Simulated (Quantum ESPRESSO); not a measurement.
**NiO: orders under biaxial strain**

How does biaxial strain change the magnetic state of NiO?

Calculated with Quantum ESPRESSO 7.5; PBE with U = 6 eV on Ni d (ortho-atomic projectors); plane waves with GBRV 1.5 PBE potentials, no spin-orbit coupling.

## (1) The starting structure

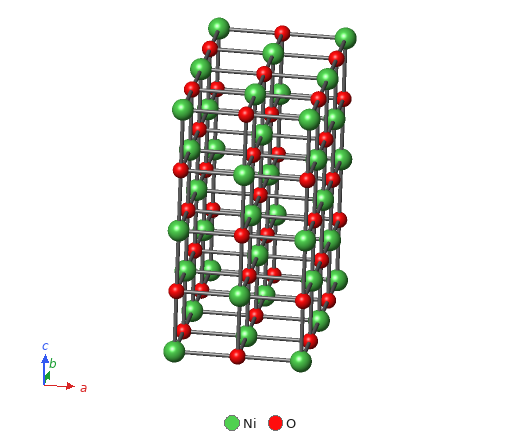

The starting structure, seen slightly off an axis (nickel green, oxygen red). 1×2×2 cells are drawn. This picture shows the conventional cell, with its axes. Some periodic images of atoms are drawn too.

Structure file:

```cif
data_structure
_symmetry_space_group_name_H-M 'Fm-3m'
_symmetry_Int_Tables_number 225
_cell_length_a 4.1770
_cell_length_b 4.1770
_cell_length_c 4.1770
_cell_angle_alpha 90.000
_cell_angle_beta 90.000
_cell_angle_gamma 90.000
_cell_volume 72.88
loop_
_atom_site_label
_atom_site_type_symbol
_atom_site_symmetry_multiplicity
_atom_site_Wyckoff_symbol
_atom_site_fract_x
_atom_site_fract_y
_atom_site_fract_z
_atom_site_occupancy
Ni1 Ni 4 a 0.00000 0.00000 0.00000 1
O1 O 4 b 0.50000 0.00000 0.00000 1
```

The lattice constants were typed from memory of published values and not checked against a source.

## (2) Biaxial 0.97, ferro +

Lengths in the Cartesian xy plane scale by the factor; z is kept. Atoms keep their fractional places. Seeded atoms are those given a starting moment.

The input, pw.in:

```
&CONTROL
  calculation = 'scf'
  prefix = 'pwscf'
  outdir = './tmp'
  pseudo_dir = './pseudo'
  disk_io = 'nowf'
  tprnfor = .true.
  tstress = .true.
/
&SYSTEM
  ibrav = 0
  celldm(1) = 8
  nat = 2
  ntyp = 2
  ecutwfc = 40
  ecutrho = 280
  nbnd = 20
  occupations = 'smearing'
  smearing = 'fd'
  degauss = 0.00367493
  nspin = 2
  starting_magnetization(1) = 0.1111
  starting_magnetization(2) = 0
/
&ELECTRONS
  conv_thr = 4d-09
  electron_maxstep = 150
  mixing_beta = 0.3
/
ATOMIC_SPECIES
Ni     58.6934 ni_pbe_v1.4.uspp.F.UPF
O      15.9990 o_pbe_v1.2.uspp.F.UPF
CELL_PARAMETERS alat
   0.0000000000000    0.4785365276178    0.4933366264101
   0.4785365276178    0.0000000000000    0.4933366264101
   0.4785365276178    0.4785365276178    0.0000000000000
ATOMIC_POSITIONS crystal
Ni      0.0000000000    0.0000000000    0.0000000000
O       0.5000000000    0.5000000000    0.5000000000
K_POINTS automatic
10 10 10 0 0 0
HUBBARD {ortho-atomic}
U Ni-3d 6.0000
```

On the command line:

```sh
$ OMP_NUM_THREADS=1 mpirun -n 4 pw.x -nk 4 -in pw.in > pw.out
```

The runs that follow: biaxial 0.97, antiferro q=(0,0,1/2) +-; biaxial 0.97, no spin polarisation; biaxial 1.03, ferro +; all points.

Q: Predict the moment, parallel start.

The moment of the parallel start goes from 1.71 μB at 0.97 to 1.74 μB at 1.03. The net moment of the cell goes from 2 to 2 μB. The radius of the spheres follows the nearest distance, so part of the change of the site moments is the spheres'. The largest moment of the start antiferro q=(0,0,1/2) +- lies between 1.65 and 1.69 μB.

| Property | Result |
| --- | --- |
| moment, parallel start | 1.71 to 1.74 μB |
| states met from these starts | antiferromagnetic and ferromagnetic |

Dashes mark runs that did not finish or were not started for lack of time. The start antiferro q=(0,0,1/2) +- lies under the parallel one at every finished point, by 86.2 to 125 meV a seeded atom.

Measured cost of this study's runs, whether or not they are used above (Quantum ESPRESSO's pw.x, NiO, cutoff 544.2 eV), all on 4 MPI ranks of Arm Neoverse V2, shared host:

| run | level | atoms | k-mesh | runs | wall time |
| --- | --- | --- | --- | --- | --- |
| SCF | PBE+U, spin-polarised | 2 | 10×10×10 | 7 | 6.8 to 14 s each |
| SCF | PBE+U, spin-polarised | 4 | 10×10×5 | 7 | 35 to 94 s each |
| SCF | PBE+U | 2 | 10×10×10 | 5 | 3.8 to 18 s each |
| SCF (not converged) | PBE+U | 2 | 10×10×10 | 2 | 64 to 65 s each |

[Logs and program files are shortened in this print: banners, set-up blocks, solver, clock and traceback lines can be left out without a mark of their own.]

[Logs are printed without paths, hosts, clocks, repeated set-up lines and the standing remarks that a program may print on its own settings, such as how far it seeks lower states.]

[Hosts, paths, dates, database ids (printed as entryN), source tags and the programs' standing remarks are cut or masked in the printed files.]

[Where a cell is said to come from a database of computed structures, the database is the Materials Project.]
